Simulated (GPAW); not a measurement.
**SnO2 (1T monolayer): G0W0 on several meshes in GPAW**

How does the mesh move the gap of SnO2 (1T monolayer)?

Main program and level: GPAW 26.7.0; LDA and many-body steps on it, plane waves.

**1. The starting structure**

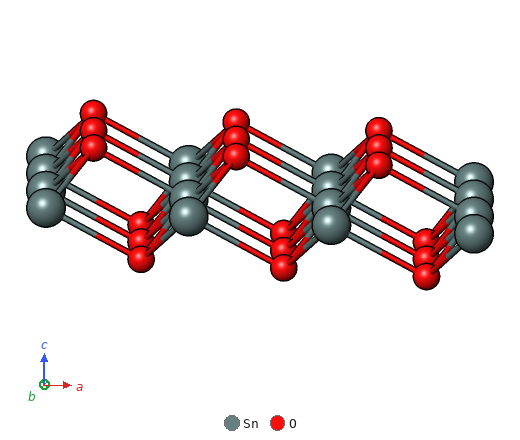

Start, viewed nearly edge on; tin teal, oxygen red. 3×3×1 cells are drawn. Some periodic images of atoms are drawn too.

The cell holds 3 atoms: 1 Sn and 2 O. Cell: a = 3.154 Å, b = 3.154 Å, c = 13.400 Å, α = 90.0°, β = 90.0°, γ = 120.0°. Vacuum lies along c.

As a file:

```
Sn O
1.0
     3.15380    0.00000    0.00000
    -1.57690    2.73127    0.00000
     0.00000    0.00000   13.40000
Sn O
1 2
Cartesian
  0.0000 0.0000 6.7000
  0.0000 1.8208 7.6885
  1.5769 0.9104 5.7115
```

The structure was relaxed with LDA. The runs that relaxed it are not among those shown.

**2. Empty states on the mesh, 9×9×1 mesh, 197 bands**

This step: GPAW 26.7.0; DFT, LDA, plane waves, PAW.

The sums over transitions need many empty states on a uniform mesh; this step solves for them.

File run.py:

```python
import json
import numpy as np
from gpaw.mpi import world
from gpaw import GPAW

calc = GPAW('gs.gpw').fixed_density(kpts={'size': (9, 9, 1), 'gamma': True},
    nbands=229,
    convergence={'bands': 197},
    txt='nscf.txt')
calc.write('full.gpw', mode='all')
res = {}
kpts = calc.get_ibz_k_points()
res['kpts'] = kpts
res['eigenvalues'] = [calc.get_eigenvalues(kpt=k) for k in range(len(kpts))]
res['n_electrons'] = calc.get_number_of_electrons()

if world.rank == 0:
    with open('result.json', 'w') as f:
        json.dump(res, f, default=lambda x: x.tolist())
```

Command:

```bash
$ mpirun -n 4 gpaw python run.py
```

Numbers of over 12 decimals in the logs are rounded to 6 here.

What it wrote:

```text
Diagonalizing LCAO Hamiltonian
Converting LCAO to pw mode
convergence criteria:
- Maximum integral of absolute [eigenst]ate change: 4e-08 eV^2 / valence electron
maximum number of iterations: 100

SCF iterations
|iter     |     time |      energy | eigst |  dens |
|iter:   1|  |             | +4.52 |       |
|iter:   2|  |             | +3.32 |       |
|iter:   3|  |             | +2.24 |       |
[...]
|iter:  14|  |             | -6.73 |       |
|iter:  15|  |             | -7.20 |       |
|iter:  16|  |             | -7.51c|       |
SCF steps: 16
  __  _  _
 | _ |_)|_||  |
 |__||  | ||/\| - 26.7.0

Input parameters:
  mode=PW(ecut=600.0),
  convergence={'bands': 197},
  gpts=array([18, 18, 80]),
  kpts=MonkhorstPack(size=(9, 9, 1), gamma=True),
  maxiter=100,
  nbands=229,
  occupations=Occupations(name='fermi-dirac', width=0.001, fixmagmom=False),
  parallel={},
  xc=XC(name='LDA')
# Writing to full.gpw (mode='all')
  [... matrices ...]

timing:  # [seconds]
  Total: 0.068  # ━━━━━━━━━━━━━━━━━━━━━━━━━━━━━━━━━━━━━━━━━━━━━━━━━━━━━━━━━━━
```

Wall time 1.7 min (4 MPI ranks of Arm Neoverse V1, shared host); peak memory 1.1 GiB.

Numbers from this step:

* gap: 3.010 eV
* k of the valence top: 0.4444, -0.2222, 0
* k of the conduction bottom: 0, 0, 0
* least direct gap: 3.678 eV
* k points computed: 12
* lowest point of the top converged band, above the valence top: 80.9689 eV

On this mesh the gap is 3.010 eV.

**3. 9×9×1**

Now the one-shot GW correction: screening in the RPA, then the self-energy of the levels asked for.

This step: G0W0 on LDA, plane waves, PAW.

File run.py:

```python
import json
import numpy as np
from gpaw.mpi import world
from gpaw.response.g0w0 import G0W0

gw = G0W0('full.gpw',
    filename='gw',
    kpts=[0, 7],
    bands=(11, 15),
    ecut=48,
    nbands=87,
    truncation='2D',
    integrate_gamma='sphere',
    q0_correction=True,
    frequencies={'type': 'nonlinear', 'domega0': 0.15, 'omega2': 15.0},
    eta=0.1,
    nblocksmax=True)
gw.calculate()
res = {mode: {k: v for k, v in r.items() if k != 'sigma_eskwn'}
       for mode, r in gw.all_results.items()}

if world.rank == 0:
    with open('result.json', 'w') as f:
        json.dump(res, f, default=lambda x: x.tolist())
```

Command:

```bash
$ mpirun -n 4 gpaw python run.py
```

What it wrote:

```text
Using integrator: PointIntegrator
NonLinearFrequencyDescriptor(from 0.000 to 69.859 eV, 160 points)
Nonperiodic BCs:  [False False  True]
Using integrator: PointIntegrator
NonLinearFrequencyDescriptor(from 0.000 to 69.859 eV, 160 points)
Nonperiodic BCs:  [False False  True]
Applying analytical 2D correction to W:
    Evaluating Gamma point contribution to W on a 19x19x1 grid
  ___  _ _ _
 |   || | | |
 | | || | | |
 |__ ||_____|
 |___|

BZ k-points: Symmetries present (total): 12

  [... matrices ...]
81 k-points: 9 x 9 x 1 Monkhorst-Pack grid
12 k-points in the irreducible part of the Brillouin zone
       k-points in crystal coordinates                weights
   0:     0.00000000    0.00000000    0.00000000          1/81
   1:     0.11111111    0.00000000    0.00000000          6/81
   2:     0.22222222   -0.11111111    0.00000000          6/81
   3:     0.22222222    0.00000000    0.00000000          6/81
   4:     0.33333333   -0.11111111    0.00000000         12/81
   5:     0.33333333    0.00000000    0.00000000          6/81
   6:     0.33333333    0.33333333    0.00000000          2/81
   7:     0.44444444   -0.22222222    0.00000000          6/81
   8:     0.44444444   -0.11111111    0.00000000         12/81
   9:     0.44444444    0.00000000    0.00000000          6/81
          ...
  11:     0.44444444    0.44444444    0.00000000          6/81

Distributing spins, k-points and bands (1 x 2 x 4) over 1 process
Number of blocks: 4

Quasi particle states:
k-points (IBZ indices): [0, 7]
Band range: (11, 15)
  [... matrices ...]
Computational parameters:
Plane wave cut-off: 48 eV
Number of bands: 87
Coulomb cutoff: 2D
Broadening: 0.1 eV

fxc modes: GW
Kernel: RPA
Using full-frequency real axis integration
Summing all q:

Calculating screened Coulomb potential
2D Coulomb truncation
NonLinearFrequencyDescriptor(from 0.000 to 69.859 eV, 160 points)
Removing empty qpoint cache files...

Calculating chi0 body with:
    Ground state adapter containing:
    Number of spins: 1
    Number of kpoints: 81
    Number of irreducible kpoints: 12
    Number of completely occupied states: 13
    Number of partially occupied states: 13
    Occupied states memory: 5.1416015625 M / cpu

    Linear response parametrization:
    q_c: [0.0, 0.0, 0.0]
    Number of frequency points: 160
    Planewave cutoff: 48.0
    Number of bands: 87
    Number of planewaves: 81
    Broadening (eta): 0.1
    comm.size: 4
    kncomm.size: 1
    blockcomm.size: 4

    Memory estimate of potentially large arrays:
        chi0_wGG: 4.004517 M / cpu
Integrating chi0 body.

Symmetries of q_c:
    Direct symmetries (Uq -> q): 12
    Indirect symmetries (TUq -> q): 0
In total 12 allowed symmetries.

  [... matrices ...]
12 groups of equivalent kpoints. 85.185185% reduction.

Integral kind: spectral function
Integrating chi0 head and wings.

Symmetries of q_c:
    Direct symmetries (Uq -> q): 12
    Indirect symmetries (TUq -> q): 0
In total 12 allowed symmetries.

  [... matrices ...]
12 groups of equivalent kpoints. 85.185185% reduction.

Integral kind: spectral function wings

Calculating chi0 body with:
    Ground state adapter containing:
    Number of spins: 1
    Number of kpoints: 81
    Number of irreducible kpoints: 12
    Number of completely occupied states: 13
    Number of partially occupied states: 13
    Occupied states memory: 5.1416015625 M / cpu

[... the further q-points ...]

Results:
f:      Occupation numbers
eps:     KS-eigenvalues [eV]
vxc:     KS vxc [eV]
exx:     Exact exchange [eV]
sigma:   Self-energies [eV]
dsigma:  Self-energy derivatives
Z:       Renormalization factors
qp:      QP-energies [eV]

k-point 0 (0): (0.000, 0.000, 0.000)                GW
band       f     eps     vxc     exx   sigma  dsigma       Z      qp
                                                                   GW
  11   1.000  -5.103 -22.066 -26.849   3.800  -0.289   0.776  -5.865
  12   1.000  -5.103 -22.066 -26.849   3.800  -0.289   0.776  -5.865
  13   0.000  -1.425 -17.378 -13.263  -1.734  -0.192   0.839   0.572
  14   0.000   1.551 -14.806  -9.908  -2.431  -0.188   0.842   3.628

k-point 1 (7): (0.444, -0.222, 0.000)                GW
band       f     eps     vxc     exx   sigma  dsigma       Z      qp
                                                                   GW
  11   1.000  -4.995 -20.582 -25.890   4.072  -0.309   0.764  -5.939
  12   1.000  -4.436 -20.883 -26.396   4.288  -0.302   0.768  -5.377
  13   0.000   1.829 -21.069 -14.998  -2.352  -0.246   0.802   4.812
  14   0.000   4.442 -13.497  -7.808  -2.996  -0.217   0.822   6.655
```

The job ended after 1.8 min (4 MPI ranks; peak memory 1.9 GiB).

Numbers from this step:

| Property | Result |
| --- | --- |
| G0W0 gap on the points computed | 5.949 eV |
| least direct G0W0 gap on the computed points | 6.437 eV |
| Z at the valence top | 0.7680 |
| Z at the conduction bottom | 0.8391 |
| starting gap on the mesh | 3.010 eV |
| k of the valence top | 0.4444, -0.2222, 0 |
| k of the conduction bottom | 0, 0, 0 |

The gap on the mesh goes from 3.01 eV to 5.95 eV, a correction of +2.94 eV.

**4. Empty states on the mesh, 6×6×1 mesh, 97 bands**

This step: DFT, LDA, plane waves, PAW.

File run.py:

```python
import json
import numpy as np
from gpaw.mpi import world
from gpaw import GPAW

calc = GPAW('gs.gpw').fixed_density(kpts={'size': (6, 6, 1), 'gamma': True},
    nbands=113,
    convergence={'bands': 97},
    txt='nscf.txt')
calc.write('full.gpw', mode='all')
res = {}
kpts = calc.get_ibz_k_points()
res['kpts'] = kpts
res['eigenvalues'] = [calc.get_eigenvalues(kpt=k) for k in range(len(kpts))]
res['n_electrons'] = calc.get_number_of_electrons()

if world.rank == 0:
    with open('result.json', 'w') as f:
        json.dump(res, f, default=lambda x: x.tolist())
```

Command:

```bash
$ mpirun -n 4 gpaw python run.py
```

What it wrote:

```text
Diagonalizing LCAO Hamiltonian
Converting LCAO to pw mode
convergence criteria:
- Maximum integral of absolute [eigenst]ate change: 4e-08 eV^2 / valence electron
maximum number of iterations: 100

SCF iterations
|iter     |     time |      energy | eigst |  dens |
|iter:   1|  |             | +4.10 |       |
|iter:   2|  |             | +2.78 |       |
|iter:   3|  |             | +1.62 |       |
[...]
|iter:  13|  |             | -6.68 |       |
|iter:  14|  |             | -7.25 |       |
|iter:  15|  |             | -7.47c|       |
SCF steps: 15
  __  _  _
 | _ |_)|_||  |
 |__||  | ||/\| - 26.7.0

Input parameters:
  mode=PW(ecut=600.0),
  convergence={'bands': 97},
  gpts=array([18, 18, 80]),
  kpts=MonkhorstPack(size=(6, 6, 1), gamma=True),
  maxiter=100,
  nbands=113,
  occupations=Occupations(name='fermi-dirac', width=0.001, fixmagmom=False),
  parallel={},
  xc=XC(name='LDA')
# Writing to full.gpw (mode='all')
  [... matrices ...]

timing:  # [seconds]
  Total: 0.040  # ━━━━━━━━━━━━━━━━━━━━━━━━━━━━━━━━━━━━━━━━━━━━━━━━━━━━━━━━━━━
```

It took 26 s on 4 MPI ranks; peak memory 0.89 GiB; 1.7 min of CPU time.

Numbers from this step:

| Quantity | Value |
| --- | --- |
| gap | 3.022 eV |
| k of the valence top | 0.5, 0.3333, 0 |
| k of the conduction bottom | 0, 0, 0 |
| least direct gap | 3.678 eV |
| k points computed | 7 |
| lowest point of the top converged band, above the valence top | 49.69 eV |

On this mesh the gap is 3.022 eV.

**5. 6×6×1**

This step: G0W0 on LDA, plane waves, PAW.

File run.py:

```python
import json
import numpy as np
from gpaw.mpi import world
from gpaw.response.g0w0 import G0W0

gw = G0W0('full.gpw',
    filename='gw',
    kpts=[0, 5],
    bands=(11, 15),
    ecut=48,
    nbands=87,
    truncation='2D',
    integrate_gamma='sphere',
    q0_correction=True,
    frequencies={'type': 'nonlinear', 'domega0': 0.15, 'omega2': 15.0},
    eta=0.1,
    nblocksmax=True)
gw.calculate()
res = {mode: {k: v for k, v in r.items() if k != 'sigma_eskwn'}
       for mode, r in gw.all_results.items()}

if world.rank == 0:
    with open('result.json', 'w') as f:
        json.dump(res, f, default=lambda x: x.tolist())
```

Command:

```bash
$ mpirun -n 4 gpaw python run.py
```

What it wrote:

```text
Using integrator: PointIntegrator
NonLinearFrequencyDescriptor(from 0.000 to 69.859 eV, 160 points)
Nonperiodic BCs:  [False False  True]
Using integrator: PointIntegrator
NonLinearFrequencyDescriptor(from 0.000 to 69.859 eV, 160 points)
Nonperiodic BCs:  [False False  True]
Applying analytical 2D correction to W:
    Evaluating Gamma point contribution to W on a 27x27x1 grid
  ___  _ _ _
 |   || | | |
 | | || | | |
 |__ ||_____|
 |___|

BZ k-points: Symmetries present (total): 12

  [... matrices ...]
36 k-points: 6 x 6 x 1 Monkhorst-Pack grid + [1/12,1/12,0.000000]
7 k-points in the irreducible part of the Brillouin zone
       k-points in crystal coordinates                weights
   0:     0.00000000    0.00000000    0.00000000          1/36
   1:     0.16666667    0.00000000    0.00000000          6/36
   2:     0.33333333   -0.16666667    0.00000000          6/36
   3:     0.33333333    0.00000000    0.00000000          6/36
   4:     0.33333333    0.33333333    0.00000000          2/36
   5:     0.50000000    0.33333333    0.00000000         12/36
   6:     0.50000000    0.50000000    0.00000000          3/36

Distributing spins, k-points and bands (1 x 2 x 4) over 1 process
Number of blocks: 4

Quasi particle states:
k-points (IBZ indices): [0, 5]
Band range: (11, 15)
  [... matrices ...]
Computational parameters:
Plane wave cut-off: 48 eV
Number of bands: 87
Coulomb cutoff: 2D
Broadening: 0.1 eV

fxc modes: GW
Kernel: RPA
Using full-frequency real axis integration
Summing all q:

Calculating screened Coulomb potential
2D Coulomb truncation
NonLinearFrequencyDescriptor(from 0.000 to 69.859 eV, 160 points)
Removing empty qpoint cache files...

Calculating chi0 body with:
    Ground state adapter containing:
    Number of spins: 1
    Number of kpoints: 36
[...]
q_c: [1.3877787807814457e-17, 1.3877787807814457e-17, 0.0]
    Number of frequency points: 160
    Planewave cutoff: 48.0
    Number of bands: 87
    Number of planewaves: 81
    Broadening (eta): 0.1
    comm.size: 4
    kncomm.size: 1
    blockcomm.size: 4

    Memory estimate of potentially large arrays:
        chi0_wGG: 4.004517 M / cpu
Integrating chi0 body.

Symmetries of q_c:
    Direct symmetries (Uq -> q): 12
    Indirect symmetries (TUq -> q): 0
In total 12 allowed symmetries.

  [... matrices ...]
7 groups of equivalent kpoints. 80.555556% reduction.

Integral kind: spectral function
Integrating chi0 head and wings.

Symmetries of q_c:
    Direct symmetries (Uq -> q): 12
    Indirect symmetries (TUq -> q): 0
In total 12 allowed symmetries.

  [... matrices ...]
7 groups of equivalent kpoints. 80.555556% reduction.

Integral kind: spectral function wings

Calculating chi0 body with:
    Ground state adapter containing:
    Number of spins: 1
    Number of kpoints: 36
    Number of irreducible kpoints: 7
    Number of completely occupied states: 13
    Number of partially occupied states: 13
[... the further q-points ...]

Results:
f:      Occupation numbers
eps:     KS-eigenvalues [eV]
vxc:     KS vxc [eV]
exx:     Exact exchange [eV]
sigma:   Self-energies [eV]
dsigma:  Self-energy derivatives
Z:       Renormalization factors
qp:      QP-energies [eV]

k-point 0 (0): (0.000, 0.000, 0.000)                GW
band       f     eps     vxc     exx   sigma  dsigma       Z      qp
                                                                   GW
  11   1.000  -5.103 -22.066 -26.853   3.742  -0.289   0.776  -5.914
  12   1.000  -5.103 -22.066 -26.853   3.742  -0.289   0.776  -5.914
  13   0.000  -1.425 -17.378 -13.246  -1.680  -0.171   0.854   0.669
[...]
k-point 1 (5): (0.500, 0.333, 0.000)                GW
band       f     eps     vxc     exx   sigma  dsigma       Z      qp
                                                                   GW
[...]
13   0.000   1.914 -20.716 -14.585  -2.323  -0.230   0.813   5.011
  14   0.000   4.171 -14.468  -8.614  -2.982  -0.199   0.834   6.566
```

Elapsed: 32 s, on 4 MPI ranks; peak memory 1.4 GiB; 2.1 min of CPU time.

This step gave:

| Property | Result |
| --- | --- |
| G0W0 gap on the points computed | 6.123 eV |
| least direct G0W0 gap on the computed points | 6.583 eV |
| Z at the valence top | 0.7731 |
| Z at the conduction bottom | 0.8540 |
| starting gap on the mesh | 3.022 eV |
| k of the valence top | 0.5, 0.3333, 0 |
| k of the conduction bottom | 0, 0, 0 |

Against G0W0 in GPAW (9×9×1 mesh, 87 bands, screening to 48 eV, full frequency, Hilbert transform), the gap moves by +0.174 eV.

**6. The runs together**

Times are wall times on 4 MPI ranks of Arm Neoverse V1, shared host, good to a factor of about two.

```
  run   mesh  bands  screening cutoff (eV)  DFT gap (eV)  gap on the mesh (eV)  direct (eV)     time
9×9×1  9×9×1     87                     48         3.010                 5.949        6.437  1.8 min
6×6×1  6×6×1     87                     48         3.022                 6.123        6.583     32 s
```

**7. What came out**

* 9×9×1: 5.949 eV
* 6×6×1: 6.123 eV
* known limits: not at the basis limit; no spin-orbit coupling

6×6×1: +0.174 eV against 9×9×1, +0.012 eV of it in the start. Bands and cutoff are finite, so the gap is not at the basis limit. The miss can reach some tenths of an eV and take either sign; the mesh is an error of its own. These stock PAW sets were not made for GW. In the G0W0 runs levels were corrected at 2 k points alone, so a gap called «on the mesh» is the least over those, and an edge elsewhere would be missed. The many-body steps are scalar-relativistic: spin-orbit coupling is not in them.

[Paths, hosts, dates, memory and timing lines, banners, echoed tables and standing remarks are left out of the program output.]

[Logs are printed without paths, hosts, clocks, repeated set-up lines and the standing remarks that a program may print on its own settings, such as how far it seeks lower states.]

[Runs of the session that timed out or met a known fault of the program may be left out.]

[Hosts, paths, dates, database ids (printed as entryN), source tags and the programs' standing remarks are cut or masked in the printed files.]
